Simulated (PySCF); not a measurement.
## Excited-state calculation of CH8BNO2Si

CH8BNO2Si, computed with TDDFT PBE0/def2-SVPD, vertical, gas phase, core orbitals frozen in the response (PySCF 2.14.0).

The geometry comes from this level: GFN2-xTB.

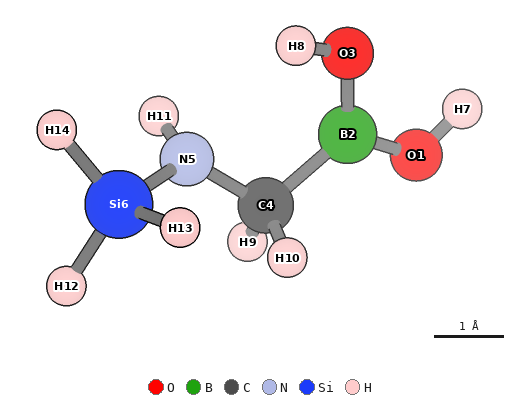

Figure 1. The structure (ball-and-stick view, seen at a tilt; atoms are numbered from 1 in the order of the input).

## Input file
```
{"job": {"kind": "uv", "xc": "PBE0", "basis": "def2-SVPD", "nstates": 6, "ntriplets": 2}, "charge": 0, "multiplicity": 1}
O      2.754026    -0.675289     0.985170
B      1.724317    -0.114717     0.323887
O      1.961179     0.848360    -0.601980
C      0.215536    -0.582416     0.628576
N     -0.670135    -0.183990    -0.462566
Si    -2.258869     0.423398    -0.243542
H      3.611445    -0.320108     0.744658
H      1.158997     1.187143    -1.006761
H      0.147493    -1.659561     0.820304
H     -0.140425    -0.091498     1.536791
H     -0.466675    -0.706789    -1.300743
H     -3.243925    -0.504071     0.335313
H     -2.122460     1.573995     0.652849
H     -2.671182     0.805071    -1.594048
```

The first line tells a small driver script what to run in PySCF; the rest is the geometry in Å.

Command:
```bash
OMP_NUM_THREADS=1 python <driver script> task.json out
```

## Output
```
coarse grid: 11992 points
cycle   1  E = -561.6713155822  dE =  5.968e-01  |g| = 8.343e-01  |ddm| = 5.058e+00
cycle   2  E = -561.5394930789  dE =  1.318e-01  |g| = 1.184e+00  |ddm| = 1.859e+00
cycle   3  E = -561.8060954672  dE = -2.666e-01  |g| = 6.036e-02  |ddm| = 1.004e+00
cycle   4  E = -561.8067330004  dE = -6.375e-04  |g| = 2.697e-02  |ddm| = 1.014e-01
cycle   5  E = -561.8069042318  dE = -1.712e-04  |g| = 7.111e-03  |ddm| = 3.768e-02
cycle   6  E = -561.8069144135  dE = -1.018e-05  |g| = 2.480e-03  |ddm| = 1.018e-02
cycle   7  E = -561.8069155707  dE = -1.157e-06  |g| = 5.579e-04  |ddm| = 2.657e-03
final grid: 110728 points
cycle   8  E = -561.8863609061  dE = -3.558e-05  |g| = 8.101e-03  |ddm| = 8.979e-02
cycle   9  E = -561.8863456363  dE =  1.527e-05  |g| = 1.188e-02  |ddm| = 1.885e-02
cycle  10  E = -561.8863749774  dE = -2.934e-05  |g| = 6.692e-04  |ddm| = 1.091e-02
cycle  11  E = -561.8863750717  dE = -9.425e-08  |g| = 2.108e-04  |ddm| = 9.476e-04
cycle  12  E = -561.8863750807  dE = -9.039e-09  |g| = 5.759e-05  |ddm| = 2.921e-04
cycle  13  E = -561.8863750813  dE = -6.073e-10  |g| = 2.321e-05  |ddm| = 9.125e-05
```

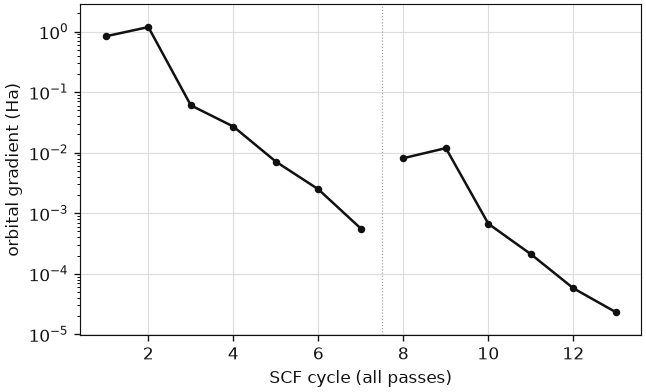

Figure 2. Convergence of the self-consistent field: orbital gradient against the SCF cycle. The dotted line marks the change from a coarse to the final integration grid. The first 7 cycles use a coarse grid, the final grid takes over at cycle 8, and the field converges after 13 cycles in all.

```
converged SCF energy = -561.8863750813

Static polarisability (au): isotropic 69.396, principal 57.881 66.464 83.845

Singlet excitations
state   eV       nm        f      main configurations
  1   5.5092    225.0   0.00657   H->L 0.93
  2   6.3959    193.8   0.01664   H->L+1 0.83, H->L+2 0.09
  3   6.6016    187.8   0.00249   H->L+2 0.66, H->L+3 0.20
  4   6.9567    178.2   0.00942   H->L+3 0.70, H->L+2 0.21
  5   7.1065    174.5   0.02489   H->L+5 0.57, H->L+4 0.34
  6   7.1764    172.8   0.01852   H->L+4 0.57, H->L+5 0.36

Triplet excitations (Tamm-Dancoff, eV): 5.2728 6.1419
```

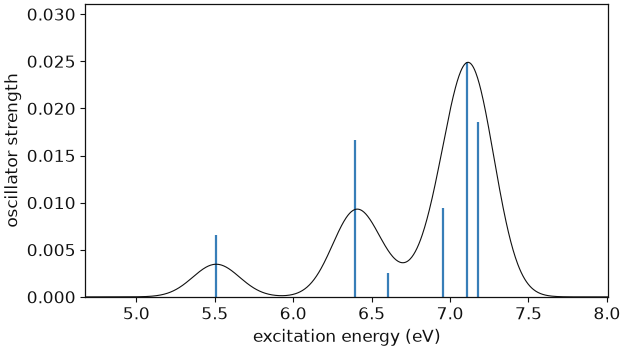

Figure 3. Computed excitations as sticks (degenerate states added up, dark ones marked on the axis), with a Gaussian envelope of 0.35 eV full width at half maximum, scaled to the tallest. Of the 6 states the lowest lies at 5.51 eV (f = 0.007); the strongest line is at 7.11 eV, or 174 nm (f = 0.025).

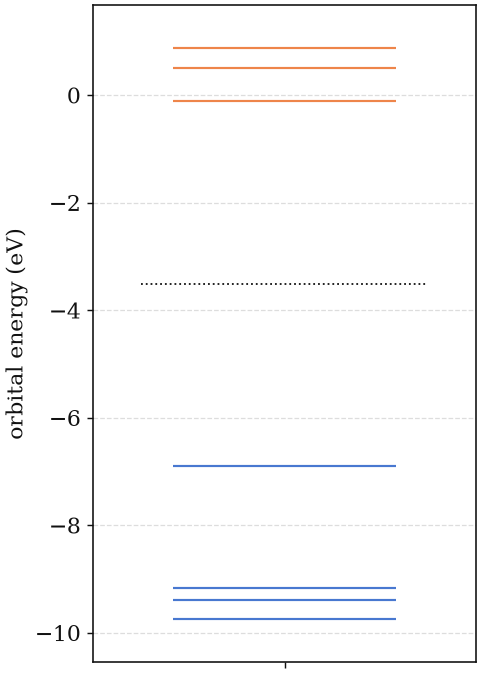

Figure 4. Orbital energies near the frontier; the dotted line parts filled from empty levels, and levels within 0.02 eV of each other stand side by side. Highest filled −6.90 eV, lowest empty −0.10 eV, 6.80 eV apart.

## Results in brief

```csv
quantity,value
outcome,converged
total energy,−561.886375 hartree
HOMO,−6.90 eV
LUMO,−0.10 eV
dipole moment,0.78 D
mean polarisability,69.40 a.u.
lowest singlet excitation,5.51 eV
hardware,"1 CPU thread, shared host"
wall time,24 s
peak memory,0.79 GiB
```

Hardware: one thread of Arm Neoverse V2. The machine was shared with other jobs.
